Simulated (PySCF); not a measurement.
# C$_{6}$H$_{14}$O$_{2}$Si (SMILES CC(C)(C)CC(=O)O[SiH3]): what the fields show

The calculation's input:

```
{"job": {"kind": "nmr", "xc": "PBE0", "basis": "pcSseg-1"}, "charge": 0, "multiplicity": 1}
C     -0.461802     0.444008     0.547023
C     -0.754395    -0.838564    -0.234751
C     -2.063828    -0.675029    -1.008820
C     -0.876291    -2.018000     0.731432
C      0.366532    -1.102716    -1.271311
C      1.738022    -1.142652    -0.663175
O      2.203276    -2.075739    -0.051051
O      2.432314    -0.008494    -0.821153
Si     3.967649     0.043455    -0.045025
H     -1.295721     0.675800     1.227629
H      0.447375     0.347980     1.160878
H     -0.322723     1.303830    -0.126723
H     -2.289397    -1.573981    -1.603941
H     -2.018358     0.184717    -1.695967
H     -2.904844    -0.510166    -0.317199
H      0.062962    -2.195712     1.274271
H     -1.672349    -1.826949     1.468166
H     -1.128643    -2.945365     0.193512
H      0.345223    -0.317155    -2.039875
H      0.186065    -2.075217    -1.753824
H      4.451002     1.410831    -0.373825
H      4.883095    -0.980227    -0.612240
H      3.803402    -0.106165     1.425067
```

Run with:

```sh
OMP_NUM_THREADS=1 python probes_run.py task.json out
```

Geometry: PBE0-D3(BJ)/def2-SVP.

Level of theory: PBE0/pcSseg-1, SCF density, gas phase, non-relativistic in PySCF 2.14.0.

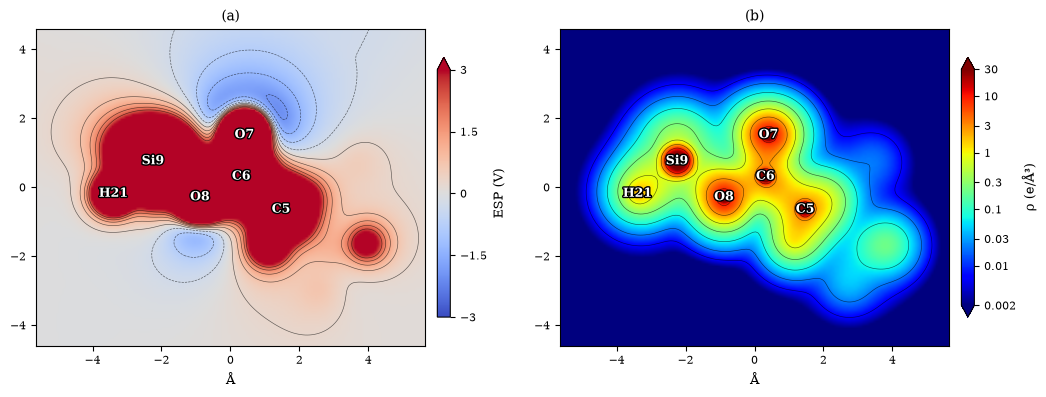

Figure 1. (a) electrostatic potential; (b) total electron density on the plane of atoms O7, C6 and O8.

Q: Interpret the plot.

A: Atoms in the plane: C, O, Si and H.
C–O (1.21 Å): ρ at the midpoint is about 3.3 e/Å³.
C–C (1.50 Å): ρ at the midpoint is about 1.8 e/Å³.
Si–O (1.72 Å): the density is about 0.97 e/Å³ at the midpoint.
C–O (1.34 Å): ρ at the midpoint is about 2.4 e/Å³.
Si–H (1.49 Å): ρ at the midpoint is about 0.8 e/Å³.
In this plane, outside the dense part of the molecule, the potential is most negative (−2.0 V) near O7.

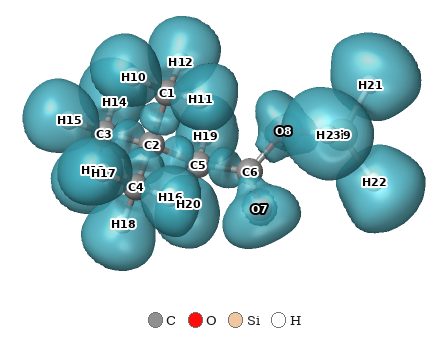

Figure 2. Isosurface of the electron localisation function at 0.75 (cyan), seen at a tilt. Only the valence region is drawn (cores and ρ < 0.01 e/Å³ removed).

Q: Identify the bonds, lone pairs and shells in this picture.

A: The ELF exceeds this value in five regions between bonded C–C atoms (shared pairs), 14 regions around hydrogen nuclei and two regions on O in which the atom's valence shell and bonds are merged. Profiles from the grid: C–O (1.21 Å): the ELF peaks at about 0.85 between the atoms; a short, multiple covalent bond. C–C (1.50 Å): the ELF peaks at about 0.95 between the atoms: a shared electron pair.

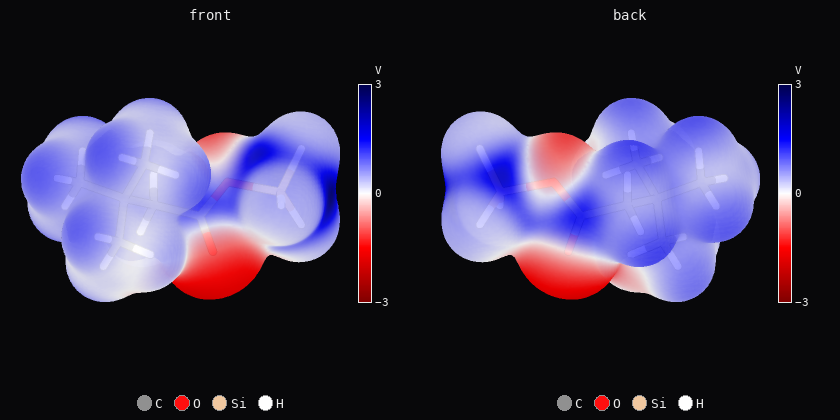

Figure 3. The electrostatic potential painted on the density surface at 0.004 e/bohr³, seen from the front and from behind; the colour scale runs from red (negative) to blue (positive).

Q: Which sites attract a positive test charge, and which a negative one?

A: A positive charge is drawn to the negative regions and a negative charge to the positive ones. The most negative region (about −1.8 V) lies over O7, the most positive (about +2.4 V) over Si9. O7 is a likely acceptor of a hydrogen bond.

Q: What dipole moment does the calculation give?

A: Its dipole moment is 1.60 D.

The PBE0/pcSseg-1 NMR shielding run behind this (23 atoms in its input) took 47 s of wall time on one thread of Arm Neoverse V2, with a peak memory of 1.2 GiB. The host was shared with other jobs.
